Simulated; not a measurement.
# Band structure of 1T-SnSe₂ bilayer

1T-SnSe₂ bilayer, with a = 3.835 Å in the plane. The bands below were computed with PBE (a plane-wave cutoff of 420 eV and 12 × 12 × 1 k-points). Zero is the top of the valence band.

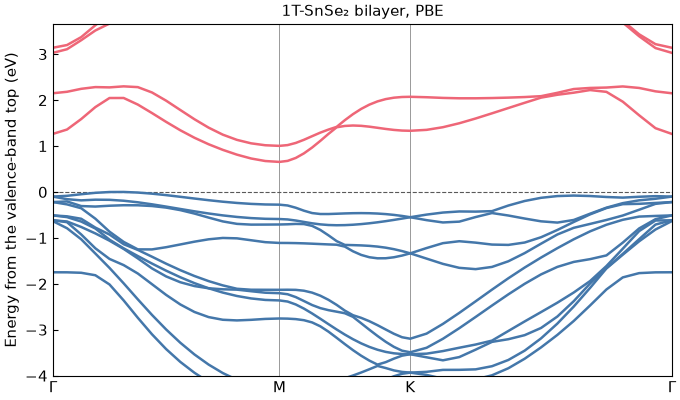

**Where on the path is the highest filled state?** Between Γ and M (about 31 % of the way from Γ).

**Where is the bottom of the conduction band?** At M.

**Is the gap on this path direct, and how large is it?** Indirect, 0.65 eV; the smallest vertical gap is 0.93 eV.

Spin–orbit coupling is left out.

Measured cost: 22 s on 4 threads of Arm Neoverse V2, shared host (SCF, bands and DOS, PBE-D3(BJ), SnSe2, 6 atoms, k-mesh 12×12×1, cutoff 420 eV).
